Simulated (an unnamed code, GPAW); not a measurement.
# CN in line between two Rh chains: current against bias, fitted and tested on a withheld row

System: CN in line between two Rh chains, 16 Rh, 1 C and 1 N in the cell. Cell as run: a = 9.000, b = 9.000, c = 39.187 Å, angles 90.0, 90.0, 90.0°, 18 atoms.

Method: unnamed-code plane waves; relaxation of the junction with the lead ends held; PAW set soft_1; GPAW LCAO, PAW setups; Landauer transmission from Green's functions with principal layers (ASE), zero bias (GPAW 26.7.0). Settings shared by all rows: DZP basis, PBE, grid spacing 0.18 Å, smearing width 0.1 eV, energies (-2, 2, 0.025) eV, broadening 0.0001 eV, 1×1×2 SCF mesh, 10 k-points along the leads, period 11.5 Å, temperature 300 K. The run had no spin polarisation, so a magnetic state, which chains and small molecules with open shells often have, wasn't tested. The currents use the zero-bias T(E) throughout, which holds only while the bias is small against the distance to the nearest feature.

Current through one cell, from the zero-bias transmission. not self-consistent under bias; the bias window is split evenly.

The table, with one value held back:

```
bias (V)  current (μA)
     0.1           9.5
     0.2          18.5
     0.5          41.9
       1          72.0
     1.5             ?
       2         118.2
```

Choose a law, fit it, and give the withheld current (bias = 1.5 V).

**Law.** With a transmission fixed at zero bias and a window split evenly, the current is odd in the bias: the first term is the conductance and the next ones follow the change of the transmission across the window. In symbols, I = c1 V + c3 V³ + c5 V⁵, with current in μA.

**Fit.** Least squares on 5 rows gives c1 = 89.983, c3 = -21.5 and c5 = 3.4448.

```
bias (V)  computed     fit  computed − fit
     0.1       9.5    8.98            0.52
     0.2      18.5   17.83            0.67
     0.5      41.9   42.41           -0.51
       1      72.0   71.93            0.07
       2     118.2  118.20            0.00
```

In this fit the linear term is a conductance of 1.16 G₀ (G₀ = 77.48 μS).

**Prediction.** At bias = 1.5 V the law predicts 88.57 μA. The computed value is 100.2 μA, 11.63 above the prediction (13.1 % of it). The row lies between fitted rows, so this is an interpolation. The miss is 26 times the rms residual of the fit, 0.45.

So the prediction fails: the law follows the fitted rows but not this one.

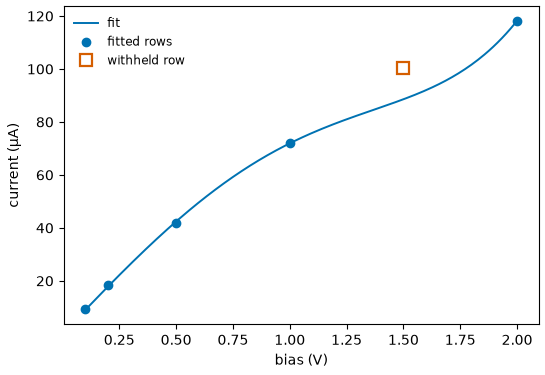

The rows, the fitted law and the withheld row.

Measured cost: 7.7 min on 1 thread of Arm Neoverse V1, shared host (GPAW, transmission, PBE, LCAO, Rh16CN, 18 atoms, k-mesh 1×1×2, basis dzp, transverse mesh 1×1).

[Logs are printed without paths, hosts, clocks, repeated set-up lines and the standing remarks that a program may print on its own settings, such as how far it seeks lower states.]

[Hosts, paths, dates, database ids (printed as entryN), source tags and the programs' standing remarks are cut or masked in the printed files.]
